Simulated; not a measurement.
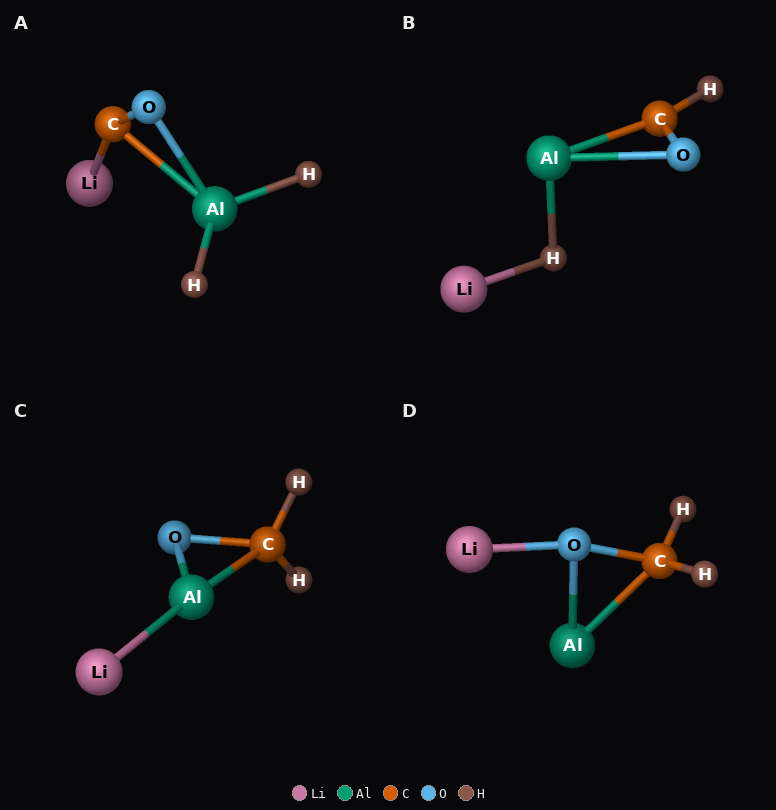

4 stationary structures of one formula. Geometries: PBE0-D4/def2-TZVP. Electronic energies: RHF-CCSD(T) (frozen core)/def2-TZVPP, without zero-point energy. No frequency run is at hand to confirm each as a minimum.

**Rank them by energy, lowest first.**

D is lowest (Cs); C lies 0.939 eV above it (Cs), A lies 1.596 eV above it (Cs), B lies 1.872 eV above it (C1).

Timing: 4 timed runs behind this (CCSD(T)/def2-TZVPP; inputs of 6 atoms) took 15 to 18 s of wall time each, on 2 threads of Arm Neoverse V1. The hosts were shared, and the program was a development build.
